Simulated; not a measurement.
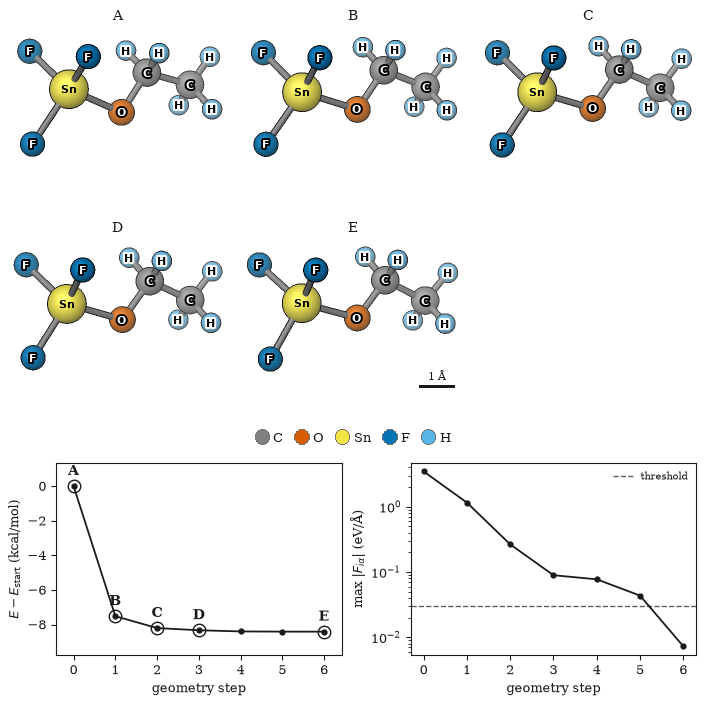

Frames of a relaxation of C₂H₅F₃OSn (coarse preliminary run), marked on the history of the run. The picture is a ball-and-stick view, seen at a tilt.

The start comes from a force field.

All numbers below come from RKS PBE-D4/def2-SVP. (force threshold 0.03 eV/Å; at most 200 steps)

> Describe the path.

An F atom moves most after the best rigid fit: 0.24 Å. By element the largest moves are F 0.24 Å, H 0.21 Å, O 0.19 Å, C 0.16 Å, Sn 0.09 Å. Near-neighbour distances that change, for instance: F–Sn 1.996 → 1.932 Å, C–H 1.048 → 1.109 Å, F–Sn 1.895 → 1.941 Å, C–H 1.151 → 1.108 Å. Among the angles between lasting bonds that change: C–O–Sn 105.4° → 117.5°, F–Sn–F 111.7° → 106.0°, C–C–O 111.8° → 107.1°. The energy falls by 8.41 kcal/mol in 6 geometry steps. Largest force component: 3.5 eV/Å at the start, 0.0073 eV/Å at the end. Cost: 18 s on 4 threads of Arm Neoverse V1, with other jobs on the host. From step 0 to 1: an H atom moves most (0.11 Å), energy −7.52 kcal/mol. From step 1 to 2: an F atom moves most (0.05 Å), energy −0.69 kcal/mol. From step 2 to 3: an F atom moves most (0.04 Å), energy −0.13 kcal/mol. From step 3 to 6: an F atom moves most (0.09 Å), energy −0.08 kcal/mol.
